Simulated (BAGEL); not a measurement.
**RI-MP2/6-31G(d) (density fitting with cc-pvqz-jkfit, spherical functions) run of C6H12 (2,3-dimethyl-2-butene)**

What is the energy change on altering one bond length of C6H12 (2,3-dimethyl-2-butene) at RI-MP2/6-31G* (density fitting with cc-pvqz-jkfit, spherical functions)? 

The calculation is run with BAGEL 1.2.2.

## 1. The system as given

C6H12 has 18 atoms, charge 0, and is taken as a singlet. SMILES: `CC(C)=C(C)C`. Geometry: relaxed at PBE0-D4/def2-TZVP.

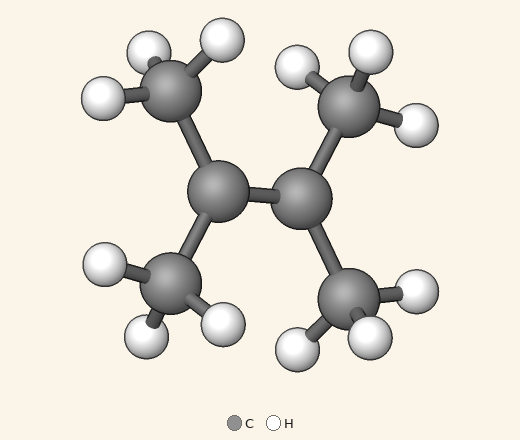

The structure, seen from a chosen angle (carbon grey, hydrogen white).

## 2. A single-point energy at RI-MP2/6-31G(d) (density fitting with cc-pvqz-jkfit, spherical functions)

Input file job.json:

```json
{ "bagel": [

{
  "title": "molecule",
  "basis": "6-31gs.json",
  "df_basis": "cc-pvqz-jkfit",
  "angstrom": true,
  "geometry": [
    { "atom": "C", "xyz": [    0.487660,   -1.567870,    1.020280 ] },
    { "atom": "C", "xyz": [    0.480240,   -0.466260,   -0.001000 ] },
    { "atom": "C", "xyz": [    1.583410,   -0.434410,   -1.020120 ] },
    { "atom": "C", "xyz": [   -0.482540,    0.463850,   -0.001450 ] },
    { "atom": "C", "xyz": [   -0.488370,    1.566930,   -1.021150 ] },
    { "atom": "C", "xyz": [   -1.583320,    0.434710,    1.020320 ] },
    { "atom": "H", "xyz": [    1.326050,   -2.249130,    0.870940 ] },
    { "atom": "H", "xyz": [   -0.431750,   -2.162240,    0.983540 ] },
    { "atom": "H", "xyz": [    0.559590,   -1.174900,    2.040520 ] },
    { "atom": "H", "xyz": [    2.145450,    0.505040,   -0.981280 ] },
    { "atom": "H", "xyz": [    1.195130,   -0.518830,   -2.041200 ] },
    { "atom": "H", "xyz": [    2.293050,   -1.248830,   -0.870300 ] },
    { "atom": "H", "xyz": [    0.416250,    2.181970,   -0.959170 ] },
    { "atom": "H", "xyz": [   -0.524470,    1.174800,   -2.043370 ] },
    { "atom": "H", "xyz": [   -1.345130,    2.229250,   -0.892270 ] },
    { "atom": "H", "xyz": [   -2.296830,    1.244900,    0.866020 ] },
    { "atom": "H", "xyz": [   -1.193210,    0.528510,    2.039920 ] },
    { "atom": "H", "xyz": [   -2.141230,   -0.507460,    0.989760 ] }
  ]
},
{ "title": "hf" },
{ "title": "mp2", "ncore": 6 }

]}
```

The basis set 6-31G* is read from a file made from the Basis Set Exchange's data (not shown).

Launch:

```
BAGEL_NUM_THREADS=1 BAGEL job.json > job.out
```

Output:

```text
* using 1 threads per process

  ===============================================================
  ===============================================================

  *** Geometry ***

  { "atom" : "C", "xyz" : [      0.921544,     -2.962845,      1.928050 ] },
  { "atom" : "C", "xyz" : [      0.907522,     -0.881104,     -0.001890 ] },
  { "atom" : "C", "xyz" : [      2.992211,     -0.820916,     -1.927747 ] },
  { "atom" : "C", "xyz" : [     -0.911868,      0.876549,     -0.002740 ] },
  { "atom" : "C", "xyz" : [     -0.922886,      2.961069,     -1.929694 ] },
  { "atom" : "C", "xyz" : [     -2.992041,      0.821483,      1.928125 ] },
  { "atom" : "H", "xyz" : [      2.505871,     -4.250240,      1.645838 ] },
  { "atom" : "H", "xyz" : [     -0.815889,     -4.086041,      1.858621 ] },
  { "atom" : "H", "xyz" : [      1.057472,     -2.220239,      3.856024 ] },
  { "atom" : "H", "xyz" : [      4.054313,      0.954387,     -1.854350 ] },
  { "atom" : "H", "xyz" : [      2.258468,     -0.980447,     -3.857309 ] },
  { "atom" : "H", "xyz" : [      4.333236,     -2.359947,     -1.644629 ] },
  { "atom" : "H", "xyz" : [      0.786598,      4.123326,     -1.812569 ] },
  { "atom" : "H", "xyz" : [     -0.991105,      2.220050,     -3.861410 ] },
  { "atom" : "H", "xyz" : [     -2.541927,      4.212672,     -1.686146 ] },
  { "atom" : "H", "xyz" : [     -4.340380,      2.352520,      1.636541 ] },
  { "atom" : "H", "xyz" : [     -2.254840,      0.998739,      3.854890 ] },
  { "atom" : "H", "xyz" : [     -4.046338,     -0.958960,      1.870375 ] },

  Number of auxiliary basis functions:     1248

  Since a DF basis is specified, we compute 2- and 3-index integrals:
    o Being stored without compression. Storage requirement is 0.116 GB

  Number of basis functions:      108
  Number of electrons      :       48

    * METHOD: MOLECULE                             2.59

  *** RHF ***

  === Nuclear Repulsion ===
   243.4547463311

      * DIIS with orbital gradients will be used.

  === RHF iteration (6-31gs.json) ===
      0       -233.99384490          0.01308242           0.42
      1       -234.14901703          0.00438695           0.41
      2       -234.16728164          0.00142261           0.41
      3       -234.16930973          0.00016199           0.41
      4       -234.16934235          0.00005698           0.40
      5       -234.16934661          0.00000778           0.41
      6       -234.16934672          0.00000164           0.42
      7       -234.16934672          0.00000026           0.42
      8       -234.16934672          0.00000006           0.41
      9       -234.16934672          0.00000002           0.43
     10       -234.16934672          0.00000001           0.44
    * SCF iteration converged.

    * Permanent dipole moment:
           (   -0.000935,    -0.000895,    -0.000992) a.u.

    * METHOD: HF                                   5.42

  *** RHF ***

  === Nuclear Repulsion ===
   243.4547463311

      * DIIS with orbital gradients will be used.

  === RHF iteration (6-31gs.json) ===
      0       -234.16934672          0.00000000           0.43
    * SCF iteration converged.

    * Permanent dipole moment:
           (   -0.000935,    -0.000895,    -0.000992) a.u.

  === DF-MP2 calculation ===

    * freezing 6 orbitals
    * 3-index integral transformation done
    * assembly done

      MP2 correlation energy:   -0.7793514550      0.38

      MP2 total energy:       -234.9486981751

    * METHOD: MP2                                  1.29

  ===============================================================
```

Run time: 9.6 s. Hardware: 1 thread of Arm Neoverse V1, shared host; peak memory 0.37 GiB.

## 3. The distorted shape

Input file mp2.json:

```json
{ "bagel" : [

{
  "title" : "molecule",
  "basis" : "6-31gs.json",
  "df_basis" : "cc-pvqz-jkfit",
  "angstrom" : true,
  "geometry" : [
    { "atom" : "C", "xyz" : [       0.351967,      -1.660126,       1.010983 ] },
    { "atom" : "C", "xyz" : [       0.344547,      -0.558516,      -0.010297 ] },
    { "atom" : "C", "xyz" : [       1.447717,      -0.526666,      -1.029417 ] },
    { "atom" : "C", "xyz" : [      -0.618233,       0.371594,      -0.010747 ] },
    { "atom" : "C", "xyz" : [      -0.624063,       1.474674,      -1.030447 ] },
    { "atom" : "C", "xyz" : [      -1.719013,       0.342454,       1.011023 ] },
    { "atom" : "H", "xyz" : [       1.190357,      -2.341386,       0.861643 ] },
    { "atom" : "H", "xyz" : [      -0.567443,      -2.254496,       0.974243 ] },
    { "atom" : "H", "xyz" : [       0.423897,      -1.267156,       2.031223 ] },
    { "atom" : "H", "xyz" : [       2.009757,       0.412784,      -0.990577 ] },
    { "atom" : "H", "xyz" : [       1.059437,      -0.611086,      -2.050497 ] },
    { "atom" : "H", "xyz" : [       2.157357,      -1.341086,      -0.879597 ] },
    { "atom" : "H", "xyz" : [       0.416250,       2.181970,      -0.959170 ] },
    { "atom" : "H", "xyz" : [      -0.660163,       1.082544,      -2.052667 ] },
    { "atom" : "H", "xyz" : [      -1.480823,       2.136994,      -0.901567 ] },
    { "atom" : "H", "xyz" : [      -2.432523,       1.152644,       0.856723 ] },
    { "atom" : "H", "xyz" : [      -1.328903,       0.436254,       2.030623 ] },
    { "atom" : "H", "xyz" : [      -2.276923,      -0.599716,       0.980463 ] }
  ]
},

{
  "title" : "hf"
},

{
  "title" : "mp2",
  "ncore" : 6
}

]}
```

The basis set 6-31G* is read from a file made from the Basis Set Exchange's data (not shown).

Launch:

```
BAGEL_NUM_THREADS=1 BAGEL mp2.json > mp2.out
```

Output:

```text
* using 1 threads per process

  ===============================================================
  ===============================================================

  *** Geometry ***

  { "atom" : "C", "xyz" : [      0.665121,     -3.137183,      1.910481 ] },
  { "atom" : "C", "xyz" : [      0.651099,     -1.055442,     -0.019459 ] },
  { "atom" : "C", "xyz" : [      2.735789,     -0.995254,     -1.945316 ] },
  { "atom" : "C", "xyz" : [     -1.168291,      0.702211,     -0.020309 ] },
  { "atom" : "C", "xyz" : [     -1.179308,      2.786730,     -1.947263 ] },
  { "atom" : "C", "xyz" : [     -3.248464,      0.647144,      1.910557 ] },
  { "atom" : "H", "xyz" : [      2.249449,     -4.424578,      1.628269 ] },
  { "atom" : "H", "xyz" : [     -1.072312,     -4.260380,      1.841052 ] },
  { "atom" : "H", "xyz" : [      0.801049,     -2.394578,      3.838455 ] },
  { "atom" : "H", "xyz" : [      3.797890,      0.780049,     -1.871919 ] },
  { "atom" : "H", "xyz" : [      2.002046,     -1.154785,     -3.874878 ] },
  { "atom" : "H", "xyz" : [      4.076814,     -2.534285,     -1.662197 ] },
  { "atom" : "H", "xyz" : [      0.786598,      4.123326,     -1.812569 ] },
  { "atom" : "H", "xyz" : [     -1.247527,      2.045712,     -3.878978 ] },
  { "atom" : "H", "xyz" : [     -2.798350,      4.038333,     -1.703715 ] },
  { "atom" : "H", "xyz" : [     -4.596802,      2.178181,      1.618972 ] },
  { "atom" : "H", "xyz" : [     -2.511263,      0.824401,      3.837321 ] },
  { "atom" : "H", "xyz" : [     -4.302761,     -1.133299,      1.852807 ] },

  Number of auxiliary basis functions:     1248

  Since a DF basis is specified, we compute 2- and 3-index integrals:
    o Being stored without compression. Storage requirement is 0.116 GB

  Number of basis functions:      108
  Number of electrons      :       48

    * METHOD: MOLECULE                             2.66

  *** RHF ***

  === Nuclear Repulsion ===
   242.8381075898

      * DIIS with orbital gradients will be used.

  === RHF iteration (6-31gs.json) ===
      0       -233.97985544          0.01307260           0.43
      1       -234.13427315          0.00444955           0.42
      2       -234.15305881          0.00145512           0.41
      3       -234.15517675          0.00016536           0.41
      4       -234.15521109          0.00005821           0.42
      5       -234.15521571          0.00000858           0.41
      6       -234.15521586          0.00000245           0.41
      7       -234.15521587          0.00000089           0.42
      8       -234.15521587          0.00000050           0.41
      9       -234.15521587          0.00000015           0.42
     10       -234.15521587          0.00000005           0.41
     11       -234.15521587          0.00000001           0.42
     12       -234.15521587          0.00000000           0.44
    * SCF iteration converged.

    * Permanent dipole moment:
           (    0.044391,     0.058733,    -0.009651) a.u.

    * METHOD: HF                                   6.25

  *** RHF ***

  === Nuclear Repulsion ===
   242.8381075898

      * DIIS with orbital gradients will be used.

  === RHF iteration (6-31gs.json) ===
      0       -234.15521587          0.00000000           0.42
    * SCF iteration converged.

    * Permanent dipole moment:
           (    0.044391,     0.058733,    -0.009651) a.u.

  === DF-MP2 calculation ===

    * freezing 6 orbitals
    * 3-index integral transformation done
    * assembly done

      MP2 correlation energy:   -0.7814363415      0.39

      MP2 total energy:       -234.9366522149

    * METHOD: MP2                                  1.28

  ===============================================================
```

It took 11 s on 1 thread of Arm Neoverse V1, shared host; peak memory 0.37 GiB.

## 4. Outcome

At RI-MP2/6-31G* (density fitting with cc-pvqz-jkfit, spherical functions), 6 core orbitals frozen:

| quantity | value |
| --- | --- |
| first shape: total energy | -234.94870 Eh |
| first shape: correlation energy (6 core orbitals frozen) | -779.4 mEh |
| distorted shape: total energy | -234.93665 Eh |
| distorted shape: correlation energy (6 core orbitals frozen) | -781.4 mEh |
| energy change with the C5–H13 bond stretched from 1.096 to 1.260 Å | 0.328 eV |

With the C5–H13 bond stretched from 1.096 to 1.260 Å the energy rises by 0.33 eV (31.6 kJ/mol). The first shape isn't relaxed at this level, so the change isn't measured from a minimum.
